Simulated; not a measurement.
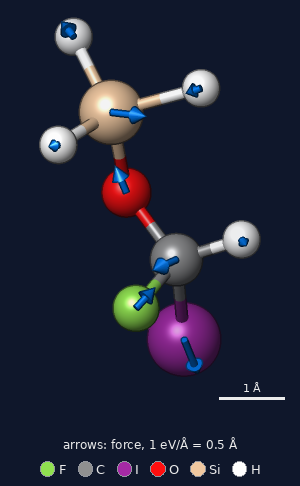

Starting geometry of CH4FIOSi (coarse preliminary run) with the computed forces as blue arrows. A ball-and-stick model, seen from a free direction.

The start comes from a force field.

Method: RKS PBE-D4/def2-SVP.

Input
```yaml
crystal:
  periodic: [false, false, false]
  atoms:
    - {symbol: F, position_ang: [1.431600, -1.209900, 0.479500]}
    - {symbol: C, position_ang: [1.230400, 0.075300, -0.063100]}
    - {symbol: I, position_ang: [2.790100, 0.408900, -1.418900]}
    - {symbol: O, position_ang: [0.101000, 0.114400, -0.801600]}
    - {symbol: Si, position_ang: [-1.379600, -0.056300, 0.042300]}
    - {symbol: H, position_ang: [1.241800, 0.831500, 0.748600]}
    - {symbol: H, position_ang: [-1.498800, -1.431200, 0.569700]}
    - {symbol: H, position_ang: [-2.491800, 0.309000, -0.818600]}
    - {symbol: H, position_ang: [-1.336300, 0.912000, 1.245000]}
basis:
  gaussian: {orbitals: def2-SVP}
hamiltonian: {xc: pbe, dispersion: d4}
relax: {f_tol: 0.03, max_steps: 200}
```

Run as
```bash
dft run in.yaml --threads 4 --pin off --events-out ev --progress --plain --max-ram 10444MiB
```

Question: What follows when this structure is relaxed?

Answer: It isn't relaxed: the largest force vector, on I3, is 1.71 eV/Å. The final displacements have little in common with the starting forces (cosine between the two patterns −0.09). I3 moves most after the best rigid fit: 1.48 Å. By element the largest moves are I 1.48 Å, H 1.19 Å, F 1.14 Å, O 0.94 Å, C 0.36 Å, Si 0.09 Å. Some distances before and after: C2–I3 2.093 → 2.274 Å, Si5–H9 1.545 → 1.499 Å, F1–C2 1.409 → 1.365 Å, Si5–H8 1.453 → 1.494 Å. Bond angles that change, for instance: C2–O4–Si5 116.8° → 124.7°, I3–C2–H6 111.0° → 103.3°, I3–C2–O4 105.3° → 112.1°. Among other motions, groups turn about C2–O4 by about 105°, O4–Si5 by about 30°. After 20 accepted moves (21 points after the start) the energy has fallen by 9.34 kcal/mol. Largest force component: 1.4 eV/Å at the start, 0.013 eV/Å at the end. The line search rejected the trial step at point 10 of the run, counted from 0.

A run of the calculation behind this (9 atoms in its input) took 33 s of wall time on 4 threads of Arm Neoverse V1. The host was shared with other jobs. The program was a development build.
